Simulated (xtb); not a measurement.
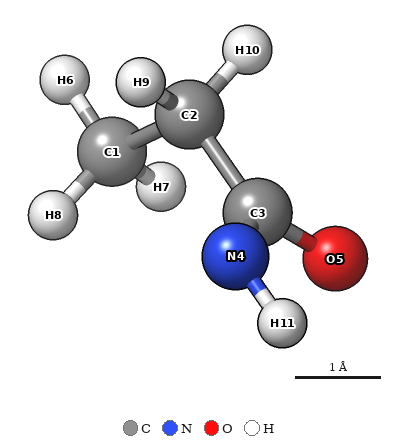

The structure (ball-and-stick view, seen at a tilt; atoms are numbered from 1 in the order of the input).

Run report: C$_{3}$H$_{6}$NO, energy and gradient calculation

- system: C$_{3}$H$_{6}$NO, multiplicity 2
- method: GFN0-xTB (xtb 6.7.1)

The geometry comes from this level: GFN2-xTB.

The input (input.xyz)
```
11
C3H6NO
C     -0.68801000     0.85450000     0.90149000
C      0.59245000     0.35799000     0.23312000
C      0.25614000    -0.58968000    -0.88354000
N      0.50091000    -1.85594000    -0.74147000
O     -0.26769000    -0.26453000    -1.96420000
H     -0.44199000     1.56234000     1.68944000
H     -1.32779000     1.35052000     0.17534000
H     -1.23557000     0.02331000     1.33924000
H      1.22122000    -0.17338000     0.94706000
H      1.14129000     1.20257000    -0.18759000
H      0.24905000    -2.46771000    -1.50888000
```

Machine: 1 thread of Intel Xeon @ 2.50GHz (Skylake/Cascade Lake), 64 GiB of memory available, shared host.

Command:
```bash
xtb input.xyz --json -u 1 --grad --gfn 0 > run.log
```

Log
```
* xtb version 6.7.1
   ID    Z sym.   atoms
    1    6 C      1-3
    2    7 N      4
    3    8 O      5
    4    1 H      6-11

           -------------------------------------------------
          |                Calculation Setup                |
           -------------------------------------------------

          program call               : xtb input.xyz --json -u 1 --grad --gfn 0
          coordinate file            : input.xyz
          omp threads                :                     1

           -------------------------------------------------
          |                 G F N 0 - x T B                 |
           -------------------------------------------------

      * Hamiltonian:
        H0-scaling (s, p, d)           2.000000    2.486800    2.270000
        zeta-weighting                 1.000000
      * Dispersion:
        s8                             2.850000
        a1                             0.800000
        a2                             4.600000
        s9                             0.000000
      * Repulsion:
        kExp                           1.500000
        rExp                           1.000000
      * Coulomb:
        alpha                          0.000000
        third order                    atomic
        anisotropic                    false
      * Polar bond correction:
        rad-shift                      0.053700
        strength                      -0.012900
        en-exp                         3.484700
        en-scale                       0.509700

          ...................................................
          :                      SETUP                      :
          :.................................................:
          :  # basis functions                  32          :
          :  # atomic orbitals                  32          :
          :  # shells                           22          :
          :  # electrons                        29          :
          :  electronic temp.          300.0000000     K    :
          :  accuracy                    1.0000000          :
          :  -> integral cutoff          0.2500000E+02      :
          :  -> integral neglect         0.1000000E-07      :
          ...................................................
  Checking positiv definite overlap ...  done.

         #    Occupation            Energy/Eh            Energy/eV
      -------------------------------------------------------------
         1        2.0000           -0.7038277             -19.1521
       ...           ...                  ...                  ...
         9        2.0000           -0.5228689             -14.2280
        10        2.0000           -0.5075296             -13.8106
        11        2.0000           -0.4958896             -13.4938
        12        2.0000           -0.4904532             -13.3459
        13        2.0000           -0.4474007             -12.1744
        14        2.0000           -0.4283943             -11.6572
        15        1.0000           -0.4089463             -11.1280 (HOMO)
        16                         -0.2404307              -6.5425 (LUMO)
        17                         -0.1528478              -4.1592
        18                         -0.1400406              -3.8107
        19                         -0.1203342              -3.2745
        20                         -0.1054601              -2.8697
       ...                                ...                  ...
        32                          0.4268784              11.6160
      -------------------------------------------------------------
                  HL-Gap            0.1685156 Eh            4.5855 eV
             Fermi-level            0.0000000 Eh            0.0000 eV

 EHT (total)                   0 d,  0 h,  0 min,  0.002 sec
 EHT setup                      ...        0 min,  0.000 sec (  2.695%)
 Coordination number            ...        0 min,  0.000 sec (  1.443%)
 EEQ model density              ...        0 min,  0.000 sec (  1.783%)
 D4 Dispersion                  ...        0 min,  0.000 sec (  5.075%)
 Integral evaluation            ...        0 min,  0.001 sec ( 29.986%)
 Cholesky factorization         ...        0 min,  0.000 sec (  0.952%)
 Zeroth order Hamiltonian       ...        0 min,  0.000 sec ( 11.280%)
 Gradient calculation           ...        0 min,  0.001 sec ( 42.333%)

         :::::::::::::::::::::::::::::::::::::::::::::::::::::
         ::                     SUMMARY                     ::
         :::::::::::::::::::::::::::::::::::::::::::::::::::::
         :: total energy             -15.842582435923 Eh    ::
         :: gradient norm              0.088767715289 Eh/a0 ::
         :: HOMO-LUMO gap              4.585543056837 eV    ::
         ::.................................................::
         :: H0 energy                -15.902473227228 Eh    ::
         :: repulsion energy           0.201234065761 Eh    ::
         :: electrostat energy        -0.114014021577 Eh    ::
         :: -> Gsolv                   0.000000000000 Eh    ::
         ::    -> Gsasa                0.000000000000 Eh    ::
         ::    -> Gshift               0.000000000000 Eh    ::
         :: dispersion energy         -0.002517300258 Eh    ::
         :: short-range corr.         -0.024811952621 Eh    ::
         :: add. restraining           0.000000000000 Eh    ::
         :: total charge               0.000000000000 e     ::
         :::::::::::::::::::::::::::::::::::::::::::::::::::::

           -------------------------------------------------
          |                Property Printout                |
           -------------------------------------------------

    * Orbital Energies and Occupations

         #    Occupation            Energy/Eh            Energy/eV
      -------------------------------------------------------------
         1        2.0000           -0.7038277             -19.1521
       ...           ...                  ...                  ...
         3        2.0000           -0.6340110             -17.2523
         4        2.0000           -0.6155478             -16.7499
         5        2.0000           -0.5893019             -16.0357
         6        2.0000           -0.5581215             -15.1873
         7        2.0000           -0.5466716             -14.8757
         8        2.0000           -0.5272648             -14.3476
         9        2.0000           -0.5228689             -14.2280
        10        2.0000           -0.5075296             -13.8106
        11        2.0000           -0.4958896             -13.4938
        12        2.0000           -0.4904532             -13.3459
        13        2.0000           -0.4474007             -12.1744
        14        2.0000           -0.4283943             -11.6572
        15        1.0000           -0.4089463             -11.1280 (HOMO)
        16                         -0.2404307              -6.5425 (LUMO)
        17                         -0.1528478              -4.1592
        18                         -0.1400406              -3.8107
        19                         -0.1203342              -3.2745
        20                         -0.1054601              -2.8697
        21                         -0.0869143              -2.3651
        22                         -0.0693000              -1.8857
        23                          0.0617151               1.6794
        24                          0.0645345               1.7561
        25                          0.1440358               3.9194
        26                          0.1986656               5.4060
       ...                                ...                  ...
        32                          0.4268784              11.6160
      -------------------------------------------------------------
                  HL-Gap            0.1685156 Eh            4.5855 eV
             Fermi-level            0.0000000 Eh            0.0000 eV

     #   Z          covCN         q      C6AA      α(0)
     1   6 C        3.755    -0.384    32.261     8.196
     2   6 C        3.805    -0.221    27.831     7.602
     3   6 C        2.748     0.806    15.807     6.489
     4   7 N        1.789    -0.974    53.864    10.910
     5   8 O        0.870    -0.539    24.590     6.654
     6   1 H        0.925     0.162     1.313     1.792
     7   1 H        0.925     0.186     1.174     1.694
     8   1 H        0.925     0.183     1.187     1.704
     9   1 H        0.925     0.168     1.274     1.765
    10   1 H        0.924     0.133     1.511     1.922
    11   1 H        0.860     0.479     0.358     0.938

 Mol. C6AA /au·bohr⁶  :       1118.162750
 Mol. C8AA /au·bohr⁸  :      25148.536927
 Mol. α(0) /au        :         49.666657

Wiberg/Mayer (AO) data.
largest (>0.10) Wiberg bond orders for each atom

 ---------------------------------------------------------------------------
     #   Z sym  total        # sym  WBO       # sym  WBO       # sym  WBO
 ---------------------------------------------------------------------------
     1   6 C    3.979 --     2 C    1.005     8 H    0.982     7 H    0.981
                             6 H    0.980
     2   6 C    3.985 --     1 C    1.005     9 H    0.973    10 H    0.967
                             3 C    0.941
     3   6 C    3.874 --     5 O    1.560     4 N    1.358     2 C    0.941
     4   7 N    2.740 --     3 C    1.358    11 H    0.969     5 O    0.360
     5   8 O    2.035 --     3 C    1.560     4 N    0.360
     6   1 H    0.983 --     1 C    0.980
     7   1 H    0.984 --     1 C    0.981
     8   1 H    0.982 --     1 C    0.982
     9   1 H    0.984 --     2 C    0.973
    10   1 H    0.986 --     2 C    0.967
    11   1 H    0.998 --     4 N    0.969
 ---------------------------------------------------------------------------

Topologies differ in total number of bonds
Writing topology from bond orders to xtbtopo.mol

 dipole moment from electron density (au)
     X       Y       Z
  -0.4851   1.5487  -0.4492  total (Debye):    4.280

           -------------------------------------------------
          | TOTAL ENERGY              -15.842582435923 Eh   |
          | GRADIENT NORM               0.088767715289 Eh/α |
          | HOMO-LUMO GAP               4.585543056837 eV   |
           -------------------------------------------------

------------------------------------------------------------------------
------------------------------------------------------------------------
 total:
 *  cpu-time:     0 d,  0 h,  0 min,  0.013 sec
 * ratio c/w:     0.999 speedup
 SCF:
 *  cpu-time:     0 d,  0 h,  0 min,  0.003 sec
 * ratio c/w:     0.999 speedup
```

Standard error
```
normal termination of xtb
```

Results in brief

```tsv
quantity	value
outcome	converged
electrons treated	29
total energy	−15.842582 hartree
dispersion energy	−0.002517 hartree
basis functions	32
largest force	3.470 eV/Å
dipole moment	4.28 D
peak memory	0.069 GiB
```
